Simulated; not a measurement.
**K3AsOs: a trial structure relaxed**

Aim: relax K3AsOs from this start, rhombohedral perovskite type (R-3c, No. 167), and see where it ends.

Method: DFT PBE, scalar-relativistic, plane waves, PAW.

## (1) Starting point

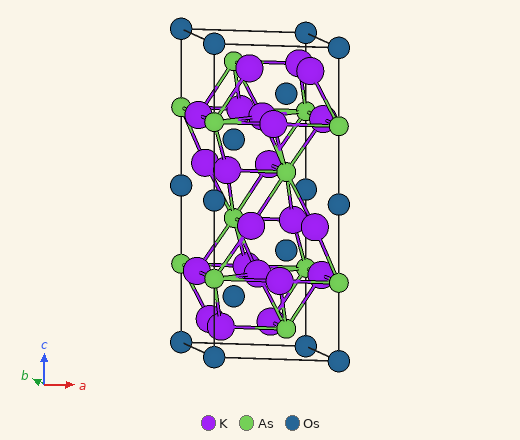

The starting structure, seen slightly off an axis (potassium purple, arsenic green, osmium blue). Atoms on the faces are drawn again on the opposite ones. The cell drawn here is the conventional one.

Coordinates:

```
CELL_PARAMETERS angstrom
3.44121 1.98678 5.60695
-3.44121 1.98678 5.60695
0.00000 -3.97357 5.60695
ATOMIC_POSITIONS crystal
K 0.22500 0.27500 0.75000
K 0.27500 0.75000 0.22500
K 0.77500 0.72500 0.25000
K 0.25000 0.77500 0.72500
K 0.72500 0.25000 0.77500
K 0.75000 0.22500 0.27500
As 0.75000 0.75000 0.75000
As 0.25000 0.25000 0.25000
Os 0.50000 0.50000 0.50000
Os 0.00000 0.00000 0.00000
```

## (2) A first look at the start

Input file input.yaml:

```yaml
crystal:
  lattice:
    - [3.4412123076, 1.9867848521, 5.6069504017]
    - [-3.4412123076, 1.9867848521, 5.6069504017]
    - [0.0, -3.9735697043, 5.6069504017]
  atoms:
    - { symbol: K, position: [0.225, 0.275, 0.75] }
    - { symbol: K, position: [0.275, 0.75, 0.225] }
    - { symbol: K, position: [0.775, 0.725, 0.25] }
    - { symbol: K, position: [0.25, 0.775, 0.725] }
    - { symbol: K, position: [0.725, 0.25, 0.775] }
    - { symbol: K, position: [0.75, 0.225, 0.275] }
    - { symbol: As, position: [0.75, 0.75, 0.75] }
    - { symbol: As, position: [0.25, 0.25, 0.25] }
    - { symbol: Os, position: [0.5, 0.5, 0.5] }
    - { symbol: Os, position: [0.0, 0.0, 0.0] }
basis:
  ecutwfc: 420
kpoints:
  mp_grid: { grid: [3, 3, 3] }
hamiltonian:
  xc: pbe
scf:
  occupations: { method: gaussian, width: 0.1 }
  lower_state_search: "off"
output:
  forces: true
  stress: true
  eigenvalues: true
```

Launch:

```sh
> dft run input.yaml --threads 1 --pin off --max-ram 2560MiB --backend cpu --events-out ev --progress --plain --runs-dir out
```

The log of the run (excerpt; [...] marks lines left out):

```text
Warning: RAYON_NUM_THREADS=1 ignored (pool sized by the plan → 1); use --threads N
[...]
Pseudopotentials: kind: paw
Pseudopotential: K, paw, valence charge 9, recommended cutoff 420 eV (normal), K.paw
Pseudopotential: As, paw, valence charge 15, recommended cutoff 420 eV (normal), As.paw
Pseudopotential: Os, paw, valence charge 16, recommended cutoff 420 eV (normal), Os.paw
Functional definition: PBE
[...]
Crystal: 10 atoms, lattice volume = 230.007 Å³
Basis set: ecut = 420 eV, 4537 PW (Γ), exchange–correlation on 96×96×96 points (8 copies of the dense FFT grid, shifted against one another)
Bands: 70, of which v1, the nominal top of the filled ones, is band 58 counted from 1 (57 counted from 0)
Symmetry: 12 space group operations
[...]
Entropy (-TS):   -0.061364 eV (-6.136 meV/atom)
Fermi energy:    9.158824 eV
[...]
--- Forces (eV/Å), atoms counted from 1 ---
  atom   1  K     -0.00391095     0.00000000    -0.00000000
  atom   2  K      0.00195547     0.00338698     0.00000000
  atom   3  K      0.00391095     0.00000000     0.00000000
  atom   4  K     -0.00195547     0.00338698     0.00000000
  atom   5  K     -0.00195547    -0.00338698    -0.00000000
  atom   6  K      0.00195547    -0.00338698    -0.00000000
  atom   7  As     0.00000000    -0.00000000     0.00000000
  atom   8  As    -0.00000000     0.00000000     0.00000000
[...]
--- Stress (GPa, compression-positive) ---
       16.052936       0.000000       0.000000
        0.000000      16.052936       0.000000
        0.000000       0.000000      15.609541
  P = ⅓ Tr σ = 15.9051 GPa (159.051 kbar)
--- Band table (eV; the first three rows and the last of 6) ---
[...]
```

It took 7.4 s on 1 thread of Arm Neoverse V1, shared host; peak memory 0.51 GiB.

The probe gives pressure 15.9 GPa, largest force 0.00 eV/Å, gap on this mesh none (metal). Stress or forces are large, so a loose relaxation on a coarse mesh comes first.

(Part 1 of 4 ends here.)
